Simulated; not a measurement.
# Sn: one candidate structure, part 3 of 3

Where does Sn go from the start given, black phosphorus type (Cmce, No. 64)?

DFT PBEsol, scalar-relativistic, plane waves, PAW. Earlier steps stand in the parts before.

## Step 5: The relaxation

File input.yaml:

```yaml
crystal:
  lattice:
    - [0.0, 2.6188236007, 5.8435169648]
    - [1.7562316237, 0.0, 5.8435169648]
    - [1.7562316237, 2.6188236007, 0.0]
  atoms:
    - { symbol: Sn, position: [0.8691778581, 0.8691778581, 0.1308221419] }
    - { symbol: Sn, position: [0.1308221419, 0.1308221419, 0.8691778581] }
basis:
  ecutwfc: 420
kpoints:
  mp_grid: { grid: [20, 20, 20] }
hamiltonian:
  xc: pbesol
scf:
  occupations: { method: gaussian, width: 0.1 }
output:
  forces: true
  stress: true
  eigenvalues: true
relax:
  adjacent_minimum: "off"
  f_tol: 0.01
  max_steps: 80
  cell: { stress_tol: 0.05 }
```

What it wrote:

```text
Warning: RAYON_NUM_THREADS=1 ignored (pool sized by the plan → 1); use --threads N
basis.fft_grid_basis auto: the FFT boxes are laid along the combinations [[1, -1, 0], [0, 1, 0], [0, 0, 1]] of the cell's own vectors, 3.153, 6.102 and 3.153 Å long. The dense box has 24×45×24 points. Along the cell's own vectors, as sized, it would have 45×45×24, 1.88 times as many. basis.fft_grid_basis: typed keeps the cell's own vectors: state it where this run's energies or levels are differenced outside the engine with another run's, or held beside a run that keeps those vectors.
Engine: dft, x86_64-unknown-linux-gnu
Pseudopotentials: kind: paw
Pseudopotential: Sn, paw, valence charge 14, recommended cutoff 420 eV (normal), Sn.paw
Functional definition: PBEsol
  exchange = pbesol_x
  correlation = pbesol_c
Crystal: 2 atoms, lattice volume = 53.752 Å³
Basis set: ecut = 420 eV, 1063 PW (Γ), FFT grids on a1−a2, a2, a3, exchange–correlation on 48×90×48 points (8 copies of the dense FFT grid, shifted against one another)
Bands: 18, of which v1, the nominal top of the filled ones, is band 14 counted from 1 (13 counted from 0)
Symmetry: 8 space group operations
Space group: Fmmm (ITA 69), of the structure as read, at distance tolerance 3.8e-5 Å
k-points: 1166 of 8000
Non-local potential: Sn, projectors of the file, l = 0: 2, l = 1: 2, l = 2: 2, l = 3: 2
PAW form: soft (Blöchl's): semilocal exchange-correlation on the pseudo side does not see the compensation charge
PAW frozen core: Sn, regenerated for the run's functional, and the local potential with it (the file was generated under x = pbe(κ = 0.804, μ = 0.2195149727645171), c = pbe(β = 0.06672455060314922))
PAW one-centre angular grid: Sn, 590 points (default); XC on 64 Gauss nodes
Initial density: superposition of atomic densities (neutral atoms: chi_scale 0, normalization atom), corrected by the library's trained network
Initial wavefunctions: pseudopotential atomic-orbital guess
Functional: x = pbesol(κ = 0.804, μ = 0.12345679012345678), c = pbesol(β = 0.046)
SCF iter   1: F=—  HF=-11899.443728 eV  |F-HF|=—  |Δ(HF+E_count)|=         —  Δρ=2.47e-3  dr2=2.09e-3  ethr=1.77e-3  ⟨swp⟩=5.5  Hψ=103780  notcnv=0
preconditioner: auto → Kerker (q_TF=auto, 2.447 Å⁻¹)  [metal: Δε(μ)=0.009 eV  Ē_g=20.068 eV  σ=0.100 eV  W_gap=0.05  n_scr=14 (ndim 8)  ℏωp=26.8 eV  f_vac=0.000  D(μ)=1.08/eV (n_scr^D=2)]
SCF iter   2: F=—  HF=-11899.441227 eV  |F-HF|=—  |Δ(HF+E_count)|=   2.50e-3  Δρ=1.58e-3  dr2=8.97e-4  ethr=7.46e-6  ⟨swp⟩=2.2  Hψ=42645  notcnv=0
SCF iter   3: F=—  HF=-11899.441036 eV  |F-HF|=—  |Δ(HF+E_count)|=   1.92e-4  Δρ=7.82e-4  dr2=1.80e-4  ethr=3.20e-6  ⟨swp⟩=2.0  Hψ=36988  notcnv=0
SCF iter   4: F=—  HF=-11899.440897 eV  |F-HF|=—  |Δ(HF+E_count)|=   1.38e-4  Δρ=2.95e-4  dr2=3.53e-5  ethr=6.45e-7  ⟨swp⟩=2.0  Hψ=36988  notcnv=0
SCF iter   5: F=—  HF=-11899.440886 eV  |F-HF|=—  |Δ(HF+E_count)|=   1.16e-5  Δρ=1.96e-4  dr2=1.46e-5  ethr=1.26e-7  ⟨swp⟩=2.0  Hψ=32867  notcnv=0
SCF iter   6: F=—  HF=-11899.440878 eV  |F-HF|=—  |Δ(HF+E_count)|=   7.45e-6  Δρ=7.29e-5  dr2=1.94e-6  ethr=5.23e-8  ⟨swp⟩=2.0  Hψ=32486  notcnv=0
SCF iter   7: F=—  HF=-11899.440877 eV  |F-HF|=—  |Δ(HF+E_count)|=   1.10e-6  Δρ=1.95e-5  dr2=1.18e-7  ethr=6.94e-9  ⟨swp⟩=2.0  Hψ=36933  notcnv=0
SCF iter   8: F=-11899.440877 eV  HF=-11899.440877 eV  |F-HF|=1.09e-8  |Δ(HF+E_count)|=   7.39e-8  Δρ=5.28e-6  dr2=8.34e-9  ethr=3.57e-10  ⟨swp⟩=5.3  Hψ=78827  notcnv=0
SCF 1 converged in 8 iterations: F = -11899.440877 eV  dr2 = 8.34e-9
relax step   1: F+E_penalty+E_count = -11899.44087699 eV  Δ(F+E_penalty+E_count) = +0.000e0 eV  max|allowed force component| = 1.690e-1 eV/Å  Δτ_max = 0.0000 Å  P = +0.230 GPa  Ω = 53.752 Å³  (8 SCF iters, dr2 threshold 1.00e-7 eV, accepted)
Crystal: 2 atoms, lattice volume = 54.118 Å³
Basis set: ecut = 420 eV, 1067 PW (Γ), FFT grids on a1−a2, a2, a3, exchange–correlation on 48×90×48 points (8 copies of the dense FFT grid, shifted against one another)
Initial density: handed on by an earlier stage of this run
Initial wavefunctions: those handed on with the density
iter 1 solved again at ethr=4.11e-6 eV; its pass at ethr=3.10e-3 eV (dr2=1.15e-3 eV) is discarded
SCF iter   1: F=—  HF=-11899.459868 eV  |F-HF|=—  |Δ(HF+E_count)|=         —  Δρ=1.37e-3  dr2=1.20e-3  ethr=4.11e-6  ⟨swp⟩=2.4  Hψ=144196  notcnv=0
preconditioner: auto → Kerker (q_TF=auto, 2.445 Å⁻¹)  [metal: Δε(μ)=0.006 eV  Ē_g=20.076 eV  σ=0.100 eV  W_gap=0.03  n_scr=14 (ndim 8)  ℏωp=26.7 eV  f_vac=0.000  D(μ)=1.12/eV (n_scr^D=2)]
SCF iter   2: F=—  HF=-11899.459754 eV  |F-HF|=—  |Δ(HF+E_count)|=   1.14e-4  Δρ=8.50e-4  dr2=5.62e-4  ethr=4.11e-6  ⟨swp⟩=1.0  Hψ=20988  notcnv=0
SCF iter   3: F=—  HF=-11899.459667 eV  |F-HF|=—  |Δ(HF+E_count)|=   8.64e-5  Δρ=1.27e-4  dr2=3.73e-5  ethr=2.01e-6  ⟨swp⟩=1.9  Hψ=22966  notcnv=0
SCF iter   4: F=—  HF=-11899.459660 eV  |F-HF|=—  |Δ(HF+E_count)|=   7.36e-6  Δρ=6.24e-5  dr2=3.57e-6  ethr=1.33e-7  ⟨swp⟩=2.0  Hψ=24275  notcnv=0
SCF iter   5: F=—  HF=-11899.459659 eV  |F-HF|=—  |Δ(HF+E_count)|=   4.98e-7  Δρ=1.39e-5  dr2=2.62e-7  ethr=1.27e-8  ⟨swp⟩=2.0  Hψ=23535  notcnv=0
SCF iter   6: F=-11899.459659 eV  HF=-11899.459659 eV  |F-HF|=3.45e-9  |Δ(HF+E_count)|=   4.02e-8  Δρ=3.39e-6  dr2=5.39e-9  ethr=7.14e-10  ⟨swp⟩=5.8  Hψ=83996  notcnv=0
SCF 2 converged in 6 iterations: F = -11899.459659 eV  dr2 = 5.39e-9
relax step   2: F+E_penalty+E_count = -11899.45965944 eV  Δ(F+E_penalty+E_count) = -1.878e-2 eV  max|allowed force component| = 3.505e-2 eV/Å  Δτ_max = 0.0345 Å  P = -0.018 GPa  Ω = 54.118 Å³  energy of the carried Pulay correction = -7.772e-5 eV  (6 SCF iters, dr2 threshold 2.00e-7 eV, accepted)
Crystal: 2 atoms, lattice volume = 54.045 Å³
iter 1 solved again at ethr=2.35e-6 eV; its pass at ethr=3.10e-3 eV (dr2=6.57e-4 eV) is discarded
SCF iter   1: F=—  HF=-11899.468933 eV  |F-HF|=—  |Δ(HF+E_count)|=         —  Δρ=1.02e-3  dr2=7.93e-4  ethr=2.35e-6  ⟨swp⟩=2.0  Hψ=141577  notcnv=0
preconditioner: auto → Kerker (q_TF=auto, 2.445 Å⁻¹)  [metal: Δε(μ)=0.006 eV  Ē_g=20.061 eV  σ=0.100 eV  W_gap=0.03  n_scr=14 (ndim 8)  ℏωp=26.7 eV  f_vac=0.000  D(μ)=1.16/eV (n_scr^D=2)]
SCF iter   2: F=—  HF=-11899.468809 eV  |F-HF|=—  |Δ(HF+E_count)|=   1.23e-4  Δρ=6.92e-4  dr2=3.77e-4  ethr=2.35e-6  ⟨swp⟩=1.0  Hψ=20988  notcnv=0
SCF iter   3: F=—  HF=-11899.468699 eV  |F-HF|=—  |Δ(HF+E_count)|=   1.10e-4  Δρ=7.29e-5  dr2=3.63e-6  ethr=1.35e-6  ⟨swp⟩=2.0  Hψ=24414  notcnv=0
SCF iter   4: F=—  HF=-11899.468700 eV  |F-HF|=—  |Δ(HF+E_count)|=   4.04e-7  Δρ=2.94e-5  dr2=4.30e-7  ethr=1.30e-8  ⟨swp⟩=3.0  Hψ=39208  notcnv=0
SCF iter   5: F=-11899.468700 eV  HF=-11899.468700 eV  |F-HF|=6.33e-10  |Δ(HF+E_count)|=   1.12e-7  Δρ=5.73e-6  dr2=2.51e-8  ethr=7.14e-10  ⟨swp⟩=5.7  Hψ=83893  notcnv=0
SCF 3 converged in 5 iterations: F = -11899.468700 eV  dr2 = 2.51e-8
relax step   3: F+E_penalty+E_count = -11899.46869998 eV  Δ(F+E_penalty+E_count) = -9.041e-3 eV  max|allowed force component| = 9.231e-2 eV/Å  Δτ_max = 0.0044 Å  P = +0.107 GPa  Ω = 54.045 Å³  energy of the carried Pulay correction = -6.229e-5 eV  (5 SCF iters, dr2 threshold 2.00e-7 eV, accepted)
[... 10 lines left out ...]
relax step   4: F+E_penalty+E_count = -11899.47176385 eV  Δ(F+E_penalty+E_count) = -3.064e-3 eV  max|allowed force component| = 1.883e-2 eV/Å  Δτ_max = 0.0214 Å  P = -0.610 GPa  Ω = 54.586 Å³  energy of the carried Pulay correction = -1.761e-4 eV  (5 SCF iters, dr2 threshold 2.00e-7 eV, accepted)
[... 10 lines left out ...]
relax step   5: F+E_penalty+E_count = -11899.47472345 eV  Δ(F+E_penalty+E_count) = -2.960e-3 eV  max|allowed force component| = 1.953e-2 eV/Å  Δτ_max = 0.0077 Å  P = -0.243 GPa  Ω = 54.181 Å³  energy of the carried Pulay correction = -9.089e-5 eV  (5 SCF iters, dr2 threshold 2.00e-7 eV, accepted)
[... 10 lines left out ...]
relax step   6: F+E_penalty+E_count = -11899.47520800 eV  Δ(F+E_penalty+E_count) = -4.846e-4 eV  max|allowed force component| = 2.109e-2 eV/Å  Δτ_max = 0.0058 Å  P = +0.136 GPa  Ω = 53.841 Å³  energy of the carried Pulay correction = -1.897e-5 eV  (5 SCF iters, dr2 threshold 2.00e-7 eV, accepted)
[... 10 lines left out ...]
relax step   7: F+E_penalty+E_count = -11899.47568925 eV  Δ(F+E_penalty+E_count) = -4.812e-4 eV  max|allowed force component| = 1.055e-2 eV/Å  Δτ_max = 0.0078 Å  P = -0.002 GPa  Ω = 53.989 Å³  energy of the carried Pulay correction = -5.048e-5 eV  (5 SCF iters, dr2 threshold 2.00e-7 eV, accepted)
[... 8 lines left out ...]
relax step   8: F+E_penalty+E_count = -11899.47582890 eV  Δ(F+E_penalty+E_count) = -1.397e-4 eV  max|allowed force component| = 6.346e-5 eV/Å  Δτ_max = 0.0027 Å  P = +0.011 GPa  Ω = 53.970 Å³  energy of the carried Pulay correction = -4.638e-5 eV  (4 SCF iters, dr2 threshold 5.24e-8 eV, accepted)
Initial wavefunctions: pseudopotential atomic-orbital guess (no wavefunctions were taken with the density)
iter 1 solved again at ethr=3.44e-7 eV; its pass at ethr=3.10e-3 eV (dr2=9.64e-5 eV) is discarded
SCF iter   1: F=—  HF=-11899.476046 eV  |F-HF|=—  |Δ(HF+E_count)|=         —  Δρ=7.57e-5  dr2=4.68e-7  ethr=3.44e-7  ⟨swp⟩=2.5  Hψ=151355  notcnv=0
SCF iter   2: F=—  HF=-11899.476047 eV  |F-HF|=—  |Δ(HF+E_count)|=   5.60e-7  Δρ=4.10e-5  dr2=1.48e-7  ethr=1.67e-9  ⟨swp⟩=2.7  Hψ=37423  notcnv=0
SCF iter   3: F=—  HF=-11899.476047 eV  |F-HF|=—  |Δ(HF+E_count)|=   2.89e-7  Δρ=2.44e-6  dr2=4.14e-9  ethr=5.28e-10  ⟨swp⟩=2.4  Hψ=34066  notcnv=0
SCF iter   4: F=—  HF=-11899.476047 eV  |F-HF|=—  |Δ(HF+E_count)|=  3.37e-10  Δρ=9.85e-7  dr2=1.45e-9  ethr=1.48e-11  ⟨swp⟩=2.5  Hψ=37723  notcnv=0
SCF iter   5: F=—  HF=-11899.476047 eV  |F-HF|=—  |Δ(HF+E_count)|=  2.07e-10  Δρ=2.04e-7  dr2=5.11e-11  ethr=5.17e-12  ⟨swp⟩=2.0  Hψ=23536  notcnv=0
SCF iter   6: F=-11899.476047 eV  HF=-11899.476047 eV  |F-HF|=9.09e-12  |Δ(HF+E_count)|=  3.64e-12  Δρ=6.04e-8  dr2=2.64e-12  ethr=1.00e-12  ⟨swp⟩=5.9  Hψ=82758  notcnv=0
SCF 9 converged in 6 iterations: F = -11899.476047 eV  dr2 = 2.64e-12
relax step   9: F+E_penalty+E_count = -11899.47604727 eV  Δ(F+E_penalty+E_count) = -2.184e-4 eV  max|allowed force component| = 2.189e-4 eV/Å  Δτ_max = 0.0000 Å  P = +0.007 GPa  Ω = 53.970 Å³  stress off target by 1.20e-2 GPa  SCF on the basis re-selected at this cell (its energy is not comparable with the rows above)  (6 SCF iters)
basis re-selected at this cell: Δ(F+E_penalty+E_count) = -2.184e-4 eV, ΔP = -0.004 GPa vs the last step (what re-selecting the basis moved, of the pressure what is left beyond the Pulay correction that the steps carried, after the strain that the cell walked since its last selection, with what the two solves' SCF thresholds leave and, on support functions, any second-order correction that the steps lacked; it is no measure of the basis error at this ecutwfc). This SCF's stress stands 1.20e-2 GPa from its target on what of the cell is left free (relax.cell.stress_tol is 5.00e-2 GPa) and its largest allowed force component is 2.19e-4 eV/Å (relax.f_tol is 1.00e-2 eV/Å): within both
SCF converged after 6 iterations
Free energy (F): -11899.476047 eV
Harris-Foulkes:  -11899.476047 eV  (|F-HF|=9.09e-12)
Internal energy: -11899.470706 eV  (E = F + TS)
E sigma→0 (E₀):  -11899.473376 eV
Entropy (-TS):   -0.005342 eV (-2.671 meV/atom)
Fermi energy:    10.811074 eV
--- Per-component energies (eV) ---
  E_band       = -162.989156
  E_kinetic    = 373.728210
  E_local      = -1681.766535  (includes V_loc(G=0)·N_el)
  E_nonlocal   = -61.577175
  E_hartree    = 1053.413165
  E_xc         = -759.478964
  E_vxc        = -194.859174  (∫ρ·V_xc dr)
  E_paw        = -8127.696383  (= ΣΔE_a)
  E_vpaw       = -705.340885  (= ΣTr[D̂ρ^β])
  E_aug_tail   = -0.000001  (compensation charges beyond the density's cutoff)
  E_ewald      = -2696.662702
  E_core_change = 0.569680  (= ΣΔE_core)
  E_smearing   = -0.005342  (= −TS)
  E_closure    = -0.000000  (closes the sum)
  Σ components = -11899.476047   (vs F -11899.476047, Δ=0.00e0)
--- Forces (eV/Å), atoms counted from 1 ---
  atom   1  Sn     0.00000000    -0.00000000    -0.00021893
  atom   2  Sn     0.00000000     0.00000000     0.00021893
  max |Σ_I F_I| component: 1.39e-17 eV/Å
--- Stress (GPa, compression-positive) ---
       -0.001188      -0.000000       0.000000
       -0.000000       0.012028       0.000000
        0.000000       0.000000       0.009254
  P = ⅓ Tr σ = 0.0067 GPa (0.067 kbar)
--- Band table (eV; the first three rows and the last of 1166) ---
  k-point 0: bands = ["-10.7876", "-10.6853", "-10.6752", "-10.6727", "-10.6696", "-10.6042", "-10.5874", "-10.5775", "-10.5299", "-10.5042", "-0.4815", "3.0790", "5.8887", "16.8954", "17.9118", "18.0066", "18.7380", "19.5448"]
  k-point 1: bands = ["-10.7853", "-10.6848", "-10.6749", "-10.6692", "-10.6653", "-10.6067", "-10.5843", "-10.5783", "-10.5318", "-10.5053", "-0.4297", "3.1080", "5.9627", "16.8253", "17.5502", "17.6580", "18.2912", "19.1409"]
  k-point 2: bands = ["-10.7792", "-10.6848", "-10.6753", "-10.6580", "-10.6521", "-10.6123", "-10.5810", "-10.5763", "-10.5371", "-10.5087", "-0.2741", "3.1972", "6.1816", "16.0974", "16.7124", "17.1029", "17.5372", "18.4716"]
  k-point 1165: bands = ["-10.7642", "-10.6917", "-10.6795", "-10.6688", "-10.6601", "-10.6331", "-10.6272", "-10.5502", "-10.5318", "-10.4832", "0.3539", "0.9614", "10.3258", "10.8677", "17.0907", "18.3165", "19.0038", "20.4017"]
--- Relaxed structure (8 steps of the walk, 8 accepted, 1 SCFs on fresh bases) ---
  F+E_penalty+E_count = -11899.47604727 eV   max|allowed force component| = 2.189e-4 eV/Å   (the final SCF, on the basis selected at the relaxed cell)
  cell:  # Å, volume = 53.9702 Å³
    - [0.0, 2.8013942805296477, 5.878742009182692]
    - [1.6385701348549762, 0.0, 5.878742009182692]
    - [1.6385701348549762, 2.8013942805296477, 0.0]
  atoms:
    - { symbol: Sn, position: [0.8683907496193048, 0.8683907496193051, 0.13160925038069504] }
    - { symbol: Sn, position: [0.13160925038069504, 0.13160925038069515, 0.8683907496193048] }
```

Wall time 4.2 min (1 thread of an x86-64 CPU, shared host); peak memory 1.2 GiB.

Step by step:

| step | energy from step 1 (eV/cell) | largest force component (eV/Å) | pressure (GPa) | volume (Å³) |
| --- | --- | --- | --- | --- |
| 1 | 0.0000 | 0.1690 | 0.23 | 53.75 |
| 2 | -0.0188 | 0.0350 | -0.02 | 54.12 |
| 3 | -0.0278 | 0.0923 | 0.11 | 54.05 |
| 4 | -0.0309 | 0.0188 | -0.61 | 54.59 |
| 5 | -0.0338 | 0.0195 | -0.24 | 54.18 |
| 6 | -0.0343 | 0.0211 | 0.14 | 53.84 |
| 7 | -0.0348 | 0.0105 | 0.00 | 53.99 |
| 8 | -0.0350 | 0.0001 | 0.01 | 53.97 |
| 9 | -0.0352 | 0.0002 | 0.01 | 53.97 |

Step 1 is the start. Step 9 repeats the geometry before it on a plane-wave basis chosen anew for that cell, so its energy need not be comparable with the rows above.

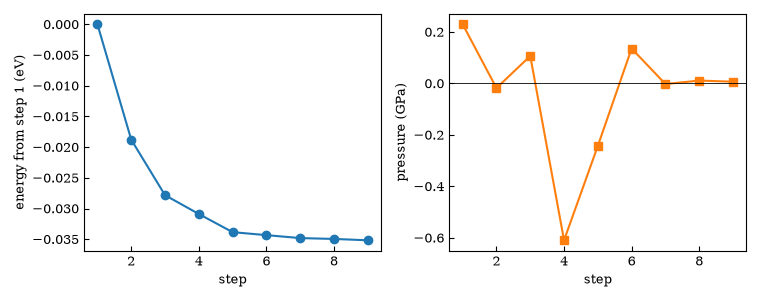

Energy and pressure along the relaxation.

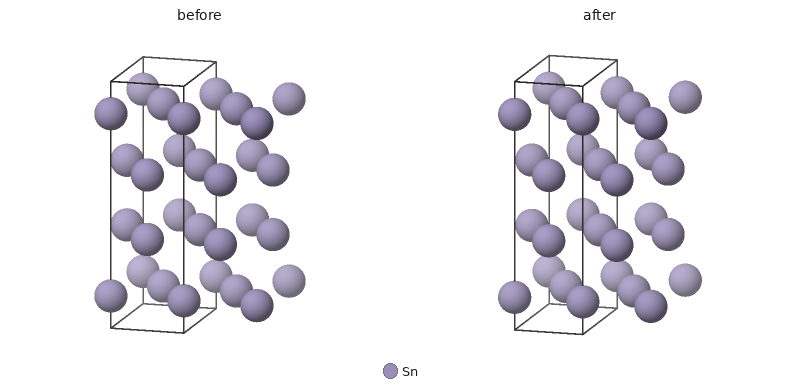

Before and after, at one scale.

Lengths and angles in the start's conventional setting:

|  | before | after | change |
| --- | --- | --- | --- |
| a (Å) | 3.512 | 3.277 | -6.7 % |
| b (Å) | 5.238 | 5.603 | +7.0 % |
| c (Å) | 11.687 | 11.757 | +0.6 % |
| volume (Å³/atom) | 26.88 | 26.99 | +0.4 % |
| shortest distance (Å) | 3.058 | 3.095 | +1.2 % |
| space group (0.01 Å) | Fmmm | Fmmm | same |

The run keeps the 8 symmetry operations of the start, so it could not have lowered the symmetry.

## Step 6: Results

The summary covers parts 1 to 3. Changes of volume or cell count from the first structure of part 1.

| quantity | value |
| --- | --- |
| cell (conventional) | a = 3.277 Å, b = 5.603 Å, c = 11.757 Å, α = 90.00°, β = 90.00°, γ = 90.00° |
| space group | Fmmm (No. 69) |
| volume | 26.99 Å³/atom |
| gap on the mesh | none (metal) |

**Reading.** The structure ended in another space group than at the start: Cmce to Fmmm.
